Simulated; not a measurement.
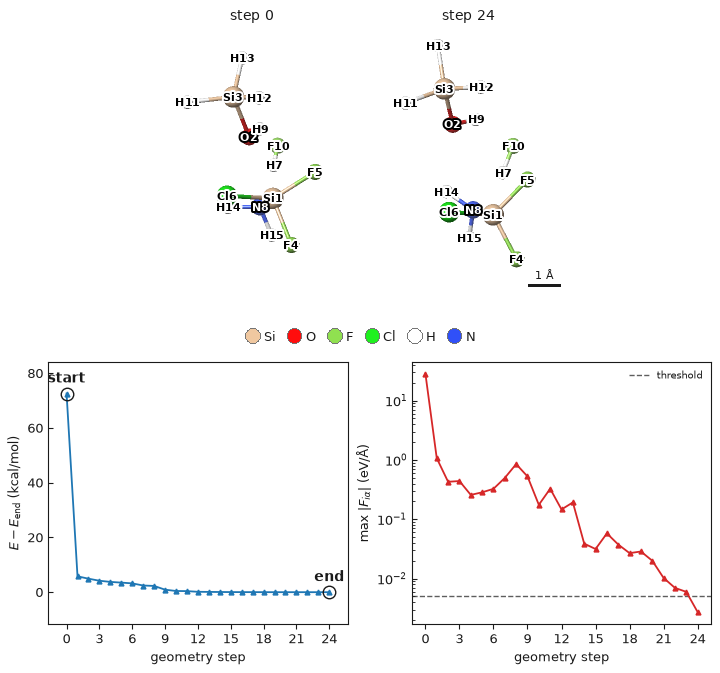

First and last geometry of a relaxation of Si₂NH₇OClF₃ (started from a transition state, displaced along its imaginary mode), with the history of the run. A ball-and-stick model, seen from a free direction.

Method: RKS PBE0-D4/def2-TZVP.

Input file:
```yaml
crystal:
  periodic: [false, false, false]
  atoms:
    - {symbol: Si, position_ang: [-0.401317, -0.047941, 1.357325]}
    - {symbol: O, position_ang: [0.164492, -0.286585, -0.669633]}
    - {symbol: Si, position_ang: [0.528838, -1.671855, -1.556692]}
    - {symbol: F, position_ang: [-0.846765, 0.127775, 2.890184]}
    - {symbol: F, position_ang: [-1.801509, -0.538988, 0.780088]}
    - {symbol: Cl, position_ang: [1.011195, -1.532000, 1.644878]}
    - {symbol: H, position_ang: [-0.503691, 1.984777, -0.444734]}
    - {symbol: N, position_ang: [0.047232, 1.585331, 1.019520]}
    - {symbol: H, position_ang: [-0.184575, 0.401708, -1.144688]}
    - {symbol: F, position_ang: [-0.679157, 2.117332, -1.126137]}
    - {symbol: H, position_ang: [1.977887, -1.918197, -1.438360]}
    - {symbol: H, position_ang: [-0.272912, -2.804227, -1.056251]}
    - {symbol: H, position_ang: [0.153545, -1.309260, -2.942401]}
    - {symbol: H, position_ang: [1.044047, 1.713762, 0.896415]}
    - {symbol: H, position_ang: [-0.237110, 2.178467, 1.790586]}
basis:
  gaussian: {orbitals: def2-TZVP}
hamiltonian: {xc: pbe0, dispersion: d4}
relax: {f_tol: 0.005, max_steps: 200}
```

Launched with:
```bash
dft run in.yaml --threads 4 --pin off --events-out ev --progress --plain --max-ram 66560MiB --backend cuda --devices 0, --max-vram 37GiB
```

Q: Did the run converge, and what did it change?

A: It converged. The energy falls by 72.6 kcal/mol in 24 geometry steps. Largest force component: 28 eV/Å at the start, 0.0027 eV/Å at the end. The largest move after the best rigid fit is that of H13, 0.75 Å. By element the largest moves are H 0.75 Å, O 0.64 Å, F 0.64 Å, Cl 0.55 Å, Si 0.53 Å, N 0.20 Å. Among the contacts that change: Si1–O2 2.118 → 3.219 Å, Si3–Cl6 3.241 → 4.028 Å, H7–F10 0.716 → 0.959 Å, O2–H9 0.906 → 0.968 Å. Among the angles between lasting bonds that change: F4–Si1–Cl6 97.8° → 109.3°, F4–Si1–F5 97.8° → 107.3°, F4–Si1–N8 98.9° → 106.4°. Among other motions, groups turn about O2–Si3 by about 55°. The run took about 50 s of wall time on a shared GPU.

Hardware used: one NVIDIA H100 GPU, with 4 threads of AMD EPYC 7R13. The host and GPU were shared with other jobs. The program was a development build.
